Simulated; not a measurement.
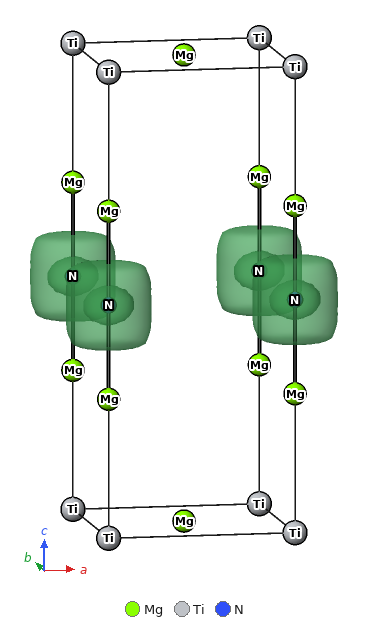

Mg₃TiN. Isosurface of the electron localisation function at 0.75 (green), seen slightly off an axis. Core shells and regions of very low density are left out. Sticks mark near contacts.

Space group P4/mmm; a structure generated by program, which may or may not match a known phase; spin-polarised.

These are results of DFT PBE, scalar-relativistic, plane waves, PAW, not measurements.

In a PAW calculation such maps are meaningful between the atoms, not at the nuclei.

Input file:

```
crystal:
  lattice:
    - [3.8506148114, 0.0, 0.0]
    - [0.0, 3.8506148114, 0.0]
    - [0.0, 0.0, 9.5764968664]
  atoms:
    - { symbol: Mg, position: [0.5, 0.5, 0.0] }
    - { symbol: Mg, position: [0.0, 0.0, 0.6994864287] }
    - { symbol: Mg, position: [0.0, 0.0, 0.3005135713] }
    - { symbol: Ti, position: [0.0, 0.0, 0.0], spin: 1.63 }
    - { symbol: "N", position: [0.0, 0.0, 0.5] }
basis:
  ecutwfc: 420
kpoints:
  mp_grid: { grid: [10, 10, 4] }
hamiltonian:
  xc: pbe
scf:
  occupations: { method: gaussian, width: 0.1 }
output:
  forces: true
  stress: true
  eigenvalues: true
  populations: true
  write_density: true
  write_potential: true
  elf: true
  volumetric_format: npy
magnetization:
  spin_polarized: true
relax:
  adjacent_minimum: "off"
  f_tol: 0.01
  max_steps: 80
  cell: { stress_tol: 0.05 }
```

Launched as:

```sh
dft run input.yaml --threads 1 --pin off --max-ram 2560MiB --backend cpu --events-out ev --progress --plain --runs-dir out
```

Below, planes, directions and counts refer to the conventional cell (a = 3.86 Å, b = 3.86 Å, c = 9.60 Å, α = 90.00°, β = 90.00°, γ = 90.00°).

The fields are those of the relaxed geometry.

Describe the localisation domains.

Answer. The ELF exceeds this value in one region wrapped around N (its valence shell), counted in one cell of 5 atoms. Any copies at cell faces, edges or corners count once.

Values along some short contacts:
Mg–N (1.94 Å): the ELF peaks at about 0.90 in the valence shell of N, 0.7 Å from its nucleus, and is about 0.50 at the midpoint. Mg–Ti (2.73 Å): the ELF is about 0.35 at the midpoint.

The PBE cell relaxation behind this (5 atoms in its input) took 1.9 min on one thread of Intel Xeon 6975P-C (Granite Rapids), with a peak memory of 0.73 GiB. The host was shared, so the time is rough. The program was a development build.
